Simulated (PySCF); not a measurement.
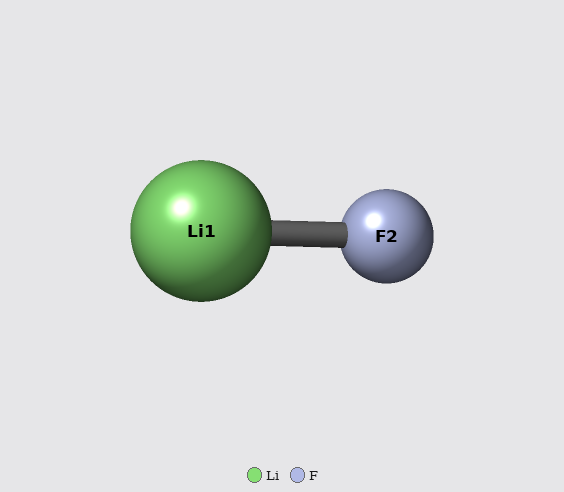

Numbered structure. The geometry was computed by an optimisation with PBE0-D3(BJ)/def2-SVP. No frequency run is at hand to confirm it as a minimum.

List the bonds and their lengths.

```csv
bond,length (Å)
Li1–F2,1.533
```

Timing: the PBE0-D3(BJ)/def2-SVP geometry optimisation behind this (2 atoms in its input) took 0.5 s (wall time) on one thread (processor not recorded).
